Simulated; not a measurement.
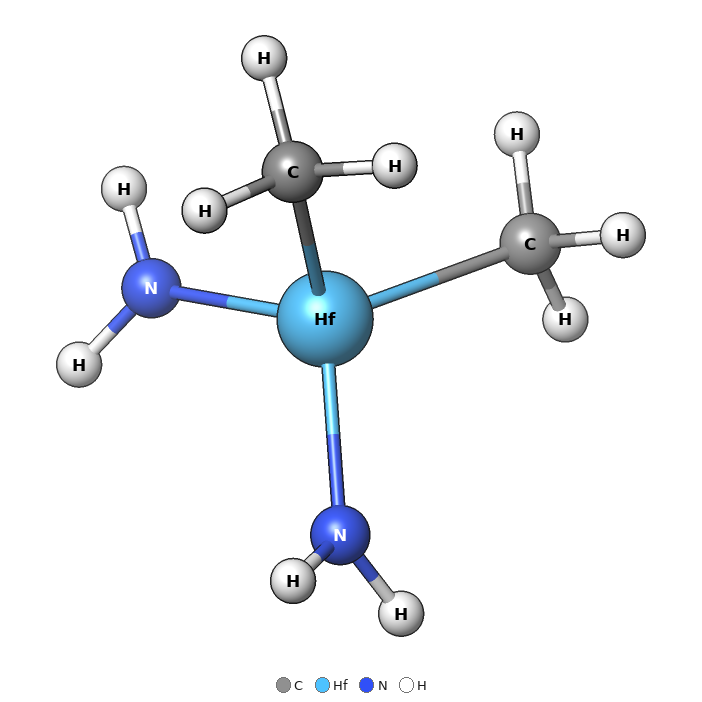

The structure as it stands in the input.

Input file:

```yaml
crystal:
  periodic: [false, false, false]
  atoms:
    - {symbol: C, position_ang: [-2.025490, -0.087324, 0.519351]}
    - {symbol: Hf, position_ang: [0.123250, 0.226384, -0.005876]}
    - {symbol: C, position_ang: [0.924208, -1.734345, -0.716597]}
    - {symbol: N, position_ang: [1.120016, 0.735091, 1.692221]}
    - {symbol: N, position_ang: [0.334939, 1.669155, -1.423852]}
    - {symbol: H, position_ang: [-2.552360, 0.851358, 0.729973]}
    - {symbol: H, position_ang: [-2.557298, -0.578498, -0.306429]}
    - {symbol: H, position_ang: [-2.147946, -0.723675, 1.404393]}
    - {symbol: H, position_ang: [0.982271, -2.475428, 0.090165]}
    - {symbol: H, position_ang: [1.931484, -1.652159, -1.142907]}
    - {symbol: H, position_ang: [0.276388, -2.157166, -1.496127]}
    - {symbol: H, position_ang: [1.144505, 0.156835, 2.522325]}
    - {symbol: H, position_ang: [1.660590, 1.569378, 1.869042]}
    - {symbol: H, position_ang: [-0.291187, 2.449563, -1.572604]}
    - {symbol: H, position_ang: [1.054930, 1.700033, -2.133675]}
basis:
  gaussian: {orbitals: def2-SVP}
hamiltonian: {xc: {name: r2SCAN}, dispersion: d3bjatm}
md: {timestep: 1 fs, n_steps: 20, ensemble: nve, temperature: 300, initial_velocities: maxwell_boltzmann, seed: 675}
```

Command:

```sh
dft run in.yaml --threads 4 --pin off --events-out ev --progress --plain --max-ram 11315MiB
```

Output (its end):

```
mean field -6519.16946786 eV, -239.5750590919 hartree, gradient 2.6e-5 eV, S^2 0.000000; 1 other end points of the search recorded, 0 dependent functions left out
the calculation of the forces begins
reference -6519.16949877 eV, -239.5750602280 hartree; 24, 24 occupied and 114, 114 virtual orbitals, 1554 factors
md step    20: t =    20.00 fs  T =   161.6 K  F+E_penalty+E_count = -6519.25434445 eV  E_kin = 0.271615 eV  conserved = -6518.98272955 eV  (32 SCF iters, 3 dispersion substeps)
Total energy: -6519.25437536 eV, -239.5781793852 hartree
Atom 0 at    -2.029492    -0.050320     0.447626 Å, force     0.735707     0.231123     1.022186 eV/Å
Atom 1 at     0.143786     0.217501    -0.006925 Å, force    -0.825759     0.016402    -0.903868 eV/Å
Atom 2 at     0.841227    -1.860428    -0.711697 Å, force     0.790576     0.942840    -0.360245 eV/Å
Atom 3 at     1.101823     0.811217     1.663794 Å, force    -0.150928    -0.287977     0.856579 eV/Å
Atom 4 at     0.216483     1.768960    -1.335002 Å, force     0.834331     0.345649    -1.035676 eV/Å
Atom 5 at    -2.674514     0.782138     0.775009 Å, force     0.080833     0.124689    -0.198437 eV/Å
Atom 6 at    -2.510958    -0.595761    -0.344627 Å, force    -0.526037    -0.359135    -0.946386 eV/Å
Atom 7 at    -2.043059    -0.755097     1.295642 Å, force    -0.000521    -0.210012     0.303723 eV/Å
Atom 8 at     0.824750    -2.517232     0.172947 Å, force    -0.266669    -0.354622    -0.074569 eV/Å
Atom 9 at     1.907938    -1.907270    -1.077243 Å, force    -0.595654     0.090713     0.198943 eV/Å
Atom 10 at     0.220135    -2.237079    -1.555788 Å, force     0.012081    -0.150209     0.434365 eV/Å
Atom 11 at     0.879025     0.451311     2.599519 Å, force     0.124568    -0.118458    -0.213123 eV/Å
Atom 12 at     1.581955     1.685023     1.818643 Å, force     0.283047     0.430664    -0.034072 eV/Å
Atom 13 at    -0.379028     2.586661    -1.544069 Å, force     0.141871    -0.541787     0.344362 eV/Å
Atom 14 at     0.994158     1.837108    -2.033477 Å, force    -0.637445    -0.159880     0.606218 eV/Å
Dipole moment:     0.115420     0.363230     0.067505 e Å
```

The calculation finished and met its thresholds.

Cost: the calculation behind this (15 atoms in its input) took 33 s of wall time on 4 threads of Intel Xeon 6975P-C. The host was shared, so the time is rough. The program was a development build.
